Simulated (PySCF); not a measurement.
**Single-point calculation of CH₃AlOS**

- system: CH₃AlOS
- method: CCSD(T)/6-31G*, RHF, sfX2C (PySCF 2.14.0)

The geometry was optimised with HF/pcseg-1.

Figures and captions count atoms from 1; PySCF's output counts them from 0.

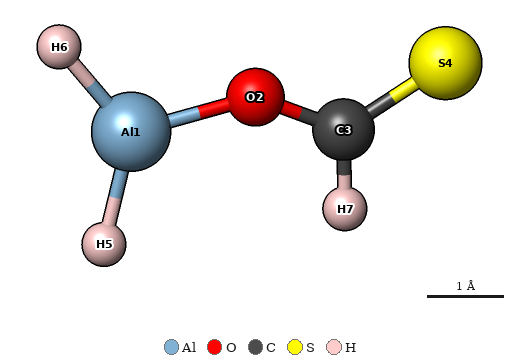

**Figure 1.** The structure (ball-and-stick view, seen at a tilt; atoms are numbered from 1 in the order of the input). Sticks mark near contacts. Bond lengths as drawn: Al–H 1.56 to 1.57 Å, Al–O 1.73 Å, C–H 1.09 Å, C–O 1.30 Å and C–S 1.62 Å.

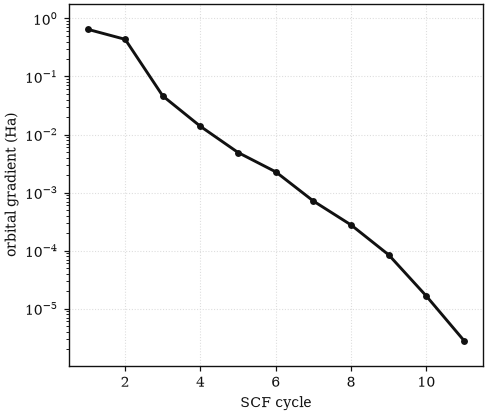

**Figure 2.** Convergence of the self-consistent field: orbital gradient against the SCF cycle. The residual falls at every step.

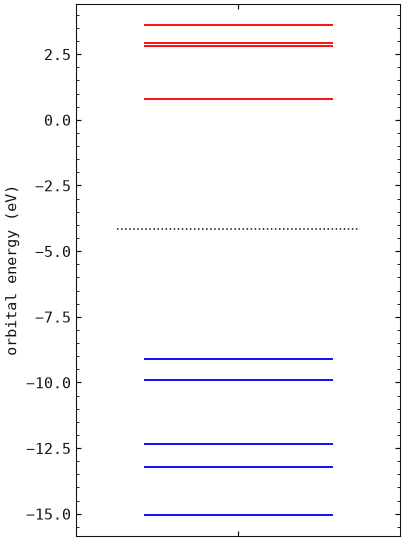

**Figure 3.** Orbital energies near the frontier (SCF reference); the dotted line parts filled from empty levels, and levels within 0.02 eV of each other stand side by side. Highest filled −9.11 eV, lowest empty 0.78 eV, 9.89 eV apart.

The input that produced these results follows, with the program's output.

### Input (job.py)
```python
from pyscf import gto, cc

system = gto.Mole()
system.atom = '''
Al    -0.896531     1.034895     0.535808
O      0.417290    -0.059871     0.285561
C      0.878476    -0.989185    -0.496657
S      2.269997    -1.786141    -0.296087
H     -2.052412     0.992974    -0.524702
H     -0.792041     1.951900     1.793736
H      0.236521    -1.212672    -1.343359
'''
system.basis = '6-31g*'
system.max_memory = 1860
system.spin = 0
system.cart = True
system.verbose = 4
system.build()

myscf = system.RHF()
myscf = myscf.x2c()
myscf.kernel()

mycc = cc.CCSD(myscf, frozen=12)
mycc.kernel()
e_t = mycc.ccsd_t()
e_final = mycc.e_tot + e_t
print('Final energy', e_final)
myscf.analyze()
```

Launched with:
```bash
OMP_NUM_THREADS=1 python job.py
```

### Output
```
PySCF version 2.14.0

[INPUT] num. atoms = 7
[INPUT] num. electrons = 46
[INPUT] charge = 0
[INPUT] spin (= nelec alpha-beta = 2S) = 0
[INPUT] symmetry False subgroup None
[INPUT] Mole.unit = angstrom
[INPUT] Cartesian GTO integrals (6d 10f)
[INPUT] Symbol           X                Y                Z      unit          X                Y                Z       unit  Magmom
[INPUT]  1 Al    -0.896531000000   1.034895000000   0.535808000000 AA   -1.694198052182   1.955668117682   1.012530375351 Bohr   0.0
[INPUT]  2 O      0.417290000000  -0.059871000000   0.285561000000 AA    0.788563814520  -0.113139792804   0.539632081857 Bohr   0.0
[INPUT]  3 C      0.878476000000  -0.989185000000  -0.496657000000 AA    1.660079047003  -1.869288736528  -0.938545707848 Bohr   0.0
[INPUT]  4 S      2.269997000000  -1.786141000000  -0.296087000000 AA    4.289672633584  -3.375317309857  -0.559523339044 Bohr   0.0
[INPUT]  5 H     -2.052412000000   0.992974000000  -0.524702000000 AA   -3.878496574771   1.876448908814  -0.991543077012 Bohr   0.0
[INPUT]  6 H     -0.792041000000   1.951900000000   1.793736000000 AA   -1.496740569427   3.688556422539   3.389669779773 Bohr   0.0
[INPUT]  7 H      0.236521000000  -1.212672000000  -1.343359000000 AA    0.446959912708  -2.291617958929  -2.538580596970 Bohr   0.0

nuclear repulsion = 176.711483703531
number of shells = 34
number of NR pGTOs = 172
number of NR cGTOs = 74
basis = 6-31g*
ecp = {}

******** <class 'pyscf.x2c.sfx2c1e.sfX2C1eRHF'> ********
method = sfX2C1eRHF
initial guess = minao
damping factor = 0
level_shift factor = 0
DIIS = <class 'pyscf.scf.diis.CDIIS'>
diis_start_cycle = 1
diis_space = 8
diis_damp = 0
SCF conv_tol = 1e-09
SCF conv_tol_grad = None
SCF max_cycles = 50
direct_scf = True
direct_scf_tol = 1e-13

******** <class 'pyscf.x2c.sfx2c1e.SpinFreeX2CHelper'> ********
approx = 1e
xuncontract = 1
Set gradient conv threshold to 3.16228e-05
Initial guess from minao.
init E= -755.691912169789
  HOMO = -0.288420852439532  LUMO = -0.0124308410877028  gap/eV = 7.51007
cycle= 1 E= -755.210683415955  delta_E= 0.481  |g|= 0.652  |ddm|= 2.49
  HOMO = -0.298031254440081  LUMO = 0.00179732313484315  gap/eV = 8.15875
cycle= 2 E= -755.288057453626  delta_E= -0.0774  |g|= 0.437  |ddm|= 0.998
  HOMO = -0.326987828360204  LUMO = 0.0211107037922442  gap/eV = 9.47224
cycle= 3 E= -755.329760563933  delta_E= -0.0417  |g|= 0.0461  |ddm|= 0.425
  HOMO = -0.335032735610569  LUMO = 0.028814571744161  gap/eV = 9.90079
cycle= 4 E= -755.331036462649  delta_E= -0.00128  |g|= 0.0138  |ddm|= 0.115
  HOMO = -0.334037968810887  LUMO = 0.0288742998278337  gap/eV = 9.87535
cycle= 5 E= -755.331116661586  delta_E= -8.02e-05  |g|= 0.00489  |ddm|= 0.0303
  HOMO = -0.333999701365133  LUMO = 0.0284380306563135  gap/eV = 9.86243
cycle= 6 E= -755.33113349888  delta_E= -1.68e-05  |g|= 0.00227  |ddm|= 0.0145
  HOMO = -0.334652335963578  LUMO = 0.0286040957751013  gap/eV = 9.88471
cycle= 7 E= -755.331136743567  delta_E= -3.24e-06  |g|= 0.000712  |ddm|= 0.00722
  HOMO = -0.334687174692619  LUMO = 0.0286860412733043  gap/eV = 9.88789
cycle= 8 E= -755.33113737296  delta_E= -6.29e-07  |g|= 0.000276  |ddm|= 0.00314
  HOMO = -0.334762269870519  LUMO = 0.0287104647122307  gap/eV = 9.89060
cycle= 9 E= -755.331137457932  delta_E= -8.5e-08  |g|= 8.42e-05  |ddm|= 0.00107
  HOMO = -0.334772098088455  LUMO = 0.0287178791620821  gap/eV = 9.89107
cycle= 10 E= -755.331137466292  delta_E= -8.36e-09  |g|= 1.64e-05  |ddm|= 0.000386
  HOMO = -0.334775108257683  LUMO = 0.0287173286244489  gap/eV = 9.89113
cycle= 11 E= -755.331137466562  delta_E= -2.71e-10  |g|= 2.8e-06  |ddm|= 7.41e-05
  HOMO = -0.334775100981243  LUMO = 0.0287176920204733  gap/eV = 9.89114
Extra cycle  E= -755.331137466567  delta_E= -4.89e-12  |g|= 1.2e-06  |ddm|= 5.65e-06
converged SCF energy = -755.331137466567

******** <class 'pyscf.cc.ccsd.CCSD'> ********
CC2 = 0
CCSD nocc = 11, nmo = 62
frozen orbitals 12
max_cycle = 50
direct = 0
conv_tol = 1e-07
conv_tol_normt = 1e-05
diis_space = 6
diis_start_cycle = 0
diis_start_energy_diff = 1e+09
Init t2, MP2 energy = -755.804651808857  E_corr(MP2) -0.473514342290029
Init E_corr(CCSD) = -0.47351434229083
cycle = 1  E_corr(CCSD) = -0.482698598460841  dE = -0.00918425617  norm(t1,t2) = 0.0783272
cycle = 2  E_corr(CCSD) = -0.499826262350571  dE = -0.0171276639  norm(t1,t2) = 0.0274047
cycle = 3  E_corr(CCSD) = -0.50064211690019  dE = -0.00081585455  norm(t1,t2) = 0.0158741
cycle = 4  E_corr(CCSD) = -0.504250688098944  dE = -0.0036085712  norm(t1,t2) = 0.00799387
cycle = 5  E_corr(CCSD) = -0.503998270327854  dE = 0.000252417771  norm(t1,t2) = 0.00211099
cycle = 6  E_corr(CCSD) = -0.503873672564955  dE = 0.000124597763  norm(t1,t2) = 0.000944444
cycle = 7  E_corr(CCSD) = -0.503878767409567  dE = -5.09484461e-06  norm(t1,t2) = 0.00034835
cycle = 8  E_corr(CCSD) = -0.503899546303197  dE = -2.07788936e-05  norm(t1,t2) = 0.000147152
cycle = 9  E_corr(CCSD) = -0.503904465611535  dE = -4.91930834e-06  norm(t1,t2) = 7.28619e-05
cycle = 10  E_corr(CCSD) = -0.503902491993848  dE = 1.97361769e-06  norm(t1,t2) = 2.05198e-05
cycle = 11  E_corr(CCSD) = -0.503902487686153  dE = 4.3076952e-09  norm(t1,t2) = 6.53166e-06
CCSD converged
E(CCSD) = -755.8350399542534  E_corr = -0.5039024876861531
CCSD(T) correction = -0.0177495814722464
Final energy -755.8527895357256
**** SCF Summaries ****
Total Energy =                        -755.331137466567270
Nuclear Repulsion Energy =             176.711483703530547
One-electron Energy =                -1396.486067218329254
Two-electron Energy =                  464.443446048231351
Two-electron Coulomb Energy =          522.221586345197807
DFT Exchange-Correlation Energy =      -57.778140296966455
HOMO-LUMO gap [eV] =                     9.891142705857666
**** MO energy ****
MO #1   energy= -92.216673864194   occ= 2
MO #2   energy= -58.6532657921318  occ= 2
MO #3   energy= -20.6252041366545  occ= 2
MO #4   energy= -11.3797200295479  occ= 2
MO #5   energy= -8.9719998110798   occ= 2
MO #6   energy= -6.61076218754594  occ= 2
MO #7   energy= -6.6087161689115   occ= 2
MO #8   energy= -6.60670637424754  occ= 2
MO #9   energy= -4.95773483843732  occ= 2
MO #10  energy= -3.25591772903233  occ= 2
MO #11  energy= -3.25395946588981  occ= 2
MO #12  energy= -3.25192911591003  occ= 2
MO #13  energy= -1.42207121155537  occ= 2
MO #14  energy= -1.03006560760971  occ= 2
MO #15  energy= -0.82290304234906  occ= 2
MO #16  energy= -0.739474887652885 occ= 2
MO #17  energy= -0.605280262092469 occ= 2
MO #18  energy= -0.594886401709852 occ= 2
MO #19  energy= -0.553554869112503 occ= 2
MO #20  energy= -0.485611370851022 occ= 2
MO #21  energy= -0.45393765339098  occ= 2
MO #22  energy= -0.364436951654115 occ= 2
MO #23  energy= -0.334775100981243 occ= 2
MO #24  energy= 0.0287176920204733 occ= 0
MO #25  energy= 0.103700602607293  occ= 0
MO #26  energy= 0.107659370348155  occ= 0
MO #27  energy= 0.132387696321523  occ= 0
MO #28  energy= 0.166379352517242  occ= 0
MO #29  energy= 0.226367258280667  occ= 0
MO #30  energy= 0.262748579137672  occ= 0
MO #31  energy= 0.305628079809433  occ= 0
MO #32  energy= 0.311257267732802  occ= 0
MO #33  energy= 0.368567458049666  occ= 0
MO #34  energy= 0.402158541363807  occ= 0
MO #35  energy= 0.432691130666508  occ= 0
MO #36  energy= 0.489685191590812  occ= 0
MO #37  energy= 0.570114660773661  occ= 0
MO #38  energy= 0.597474349301375  occ= 0
MO #39  energy= 0.609719037480631  occ= 0
MO #40  energy= 0.650049354543107  occ= 0
MO #41  energy= 0.66372951179173   occ= 0
MO #42  energy= 0.720775478371809  occ= 0
MO #43  energy= 0.728921930210358  occ= 0
MO #44  energy= 0.809117016291214  occ= 0
MO #45  energy= 0.882830430296825  occ= 0
MO #46  energy= 0.890942408760218  occ= 0
MO #47  energy= 0.988070741103749  occ= 0
MO #48  energy= 1.06867237593912   occ= 0
MO #49  energy= 1.06975223757175   occ= 0
MO #50  energy= 1.0785197053255    occ= 0
MO #51  energy= 1.08022167565275   occ= 0
MO #52  energy= 1.12398957110979   occ= 0
MO #53  energy= 1.26385309636142   occ= 0
MO #54  energy= 1.30585795558374   occ= 0
MO #55  energy= 1.3293760235344    occ= 0
MO #56  energy= 1.35498561773371   occ= 0
MO #57  energy= 1.40108561796211   occ= 0
MO #58  energy= 1.47435812712279   occ= 0
MO #59  energy= 1.71937854951714   occ= 0
MO #60  energy= 1.79645017744445   occ= 0
MO #61  energy= 1.83566150494071   occ= 0
MO #62  energy= 1.9223922823223    occ= 0
MO #63  energy= 2.1100741989731    occ= 0
MO #64  energy= 2.24954952199044   occ= 0
MO #65  energy= 2.30309549964897   occ= 0
MO #66  energy= 2.33332667245681   occ= 0
MO #67  energy= 2.51527085770995   occ= 0
MO #68  energy= 2.63092655032476   occ= 0
MO #69  energy= 2.74351066718854   occ= 0
MO #70  energy= 3.00992778992365   occ= 0
MO #71  energy= 3.20939320055294   occ= 0
MO #72  energy= 4.22334287457592   occ= 0
MO #73  energy= 4.35271031050122   occ= 0
MO #74  energy= 4.61410966403568   occ= 0
 ** Mulliken pop on meta-lowdin orthogonal AOs  **
 ** Mulliken pop  **
pop of  0 Al 1s           1.99999
pop of  0 Al 2s           1.99951
pop of  0 Al 3s           0.86544
pop of  0 Al 4s           0.00550
pop of  0 Al 2px          1.99998
pop of  0 Al 2py          1.99999
pop of  0 Al 2pz          1.99999
pop of  0 Al 3px          0.37706
pop of  0 Al 3py          0.28319
pop of  0 Al 3pz          0.55452
pop of  0 Al 4px          0.00939
pop of  0 Al 4py          0.00568
pop of  0 Al 4pz          0.01168
pop of  0 Al 3dxx         0.00549
pop of  0 Al 3dxy         0.00345
pop of  0 Al 3dxz         0.01029
pop of  0 Al 3dyy         0.00404
pop of  0 Al 3dyz         0.00773
pop of  0 Al 3dzz         0.00254
pop of  1  O 1s           2.00000
pop of  1  O 2s           1.56280
pop of  1  O 3s           0.00399
pop of  1  O 2px          1.75215
pop of  1  O 2py          1.56548
pop of  1  O 2pz          1.70490
pop of  1  O 3px          0.00662
pop of  1  O 3py          0.00368
pop of  1  O 3pz          0.00509
pop of  1  O 3dxx         0.00135
pop of  1  O 3dxy         0.00134
pop of  1  O 3dxz         0.00108
pop of  1  O 3dyy         0.00043
pop of  1  O 3dyz         0.00240
pop of  1  O 3dzz         0.00061
pop of  2  C 1s           1.99998
pop of  2  C 2s           1.00936
pop of  2  C 3s           0.00685
pop of  2  C 2px          1.02304
pop of  2  C 2py          0.81119
pop of  2  C 2pz          0.91142
pop of  2  C 3px          0.00679
pop of  2  C 3py          0.00821
pop of  2  C 3pz          0.00844
pop of  2  C 3dxx         0.00325
pop of  2  C 3dxy         0.00446
pop of  2  C 3dxz         0.00543
pop of  2  C 3dyy         0.00279
pop of  2  C 3dyz         0.00376
pop of  2  C 3dzz         0.00214
pop of  3  S 1s           2.00000
pop of  3  S 2s           2.00000
pop of  3  S 3s           1.77172
pop of  3  S 4s           0.01370
pop of  3  S 2px          1.99997
pop of  3  S 2py          1.99998
pop of  3  S 2pz          1.99999
pop of  3  S 3px          1.16822
pop of  3  S 3py          1.46251
pop of  3  S 3pz          1.76442
pop of  3  S 4px          0.01092
pop of  3  S 4py          0.00519
pop of  3  S 4pz          0.00315
pop of  3  S 3dxx         0.00488
pop of  3  S 3dxy         0.00901
pop of  3  S 3dxz         0.00200
pop of  3  S 3dyy         0.00197
pop of  3  S 3dyz         0.00132
pop of  3  S 3dzz         0.00330
pop of  4  H 1s           1.16673
pop of  4  H 2s           0.00078
pop of  5  H 1s           1.15032
pop of  5  H 2s           0.00045
pop of  6  H 1s           0.88369
pop of  6  H 2s           0.01128
 ** Mulliken atomic charges  **
charge of    0Al =      0.85453
charge of    1O =     -0.61190
charge of    2C =      0.19288
charge of    3S =     -0.22225
charge of    4H =     -0.16752
charge of    5H =     -0.15077
charge of    6H =      0.10503
Dipole moment(X, Y, Z, Debye): -3.94802,  2.44939, -0.32302
```

### Summary

```csv
quantity,value
outcome,converged
total energy,−755.852790 hartree
SCF energy,−755.331137 hartree
correlation energy,−0.521652 hartree
(T) correction,−0.017750 hartree
basis functions,74
T1 diagnostic,0.020
HOMO of the SCF reference,−9.11 eV
LUMO of the SCF reference,0.78 eV
hardware,"1 thread of AMD EPYC (Zen 3), 189 GiB of memory available, shared host"
wall time,16 s
peak memory,0.26 GiB
```

### Remarks

Also noted for this run: large T1 diagnostic.
